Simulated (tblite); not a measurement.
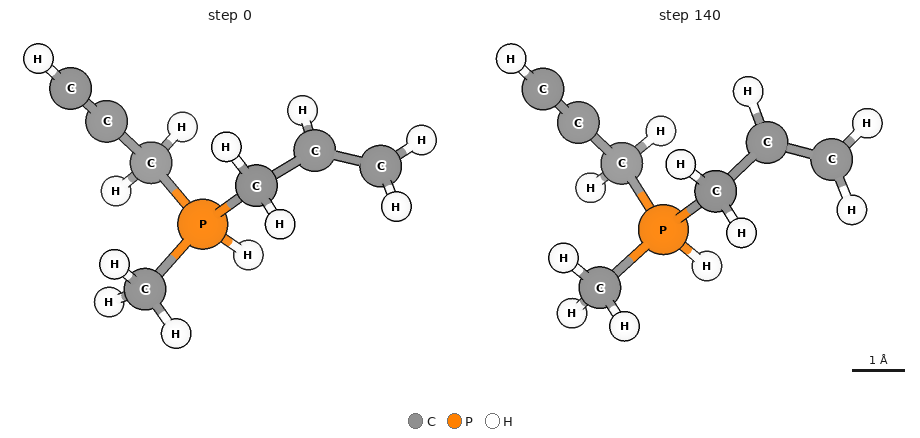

The structure of C7H12P (charge +1) before (left) and after (right) a relaxation, at one scale.

A ball-and-stick model, seen face on.

Method: GFN2-xTB geometry optimisation, gas phase in tblite. 

Q: Describe what moved and what it gained.

A: The energy falls by 25.9 kJ/mol in 140 geometry steps. The largest move after the best rigid fit is that of an H atom, 0.81 Å. Largest moves by element: H 0.81 Å, C 0.35 Å, P 0.12 Å. Near-neighbour distances that change, for instance: H–P 1.422 → 1.382 Å, C–H 1.135 → 1.096 Å, C–P 1.793 → 1.820 Å, C–H 1.078 → 1.051 Å. Among the angles between lasting bonds that change: H–C–H 115.1° → 109.4°, C–C–P 113.7° → 108.1°, P–C–H 104.7° → 110.3°. Groups turn about C–C by about 25°. The run took 0.87 s on 1 thread of Arm Neoverse V2 (shared host).
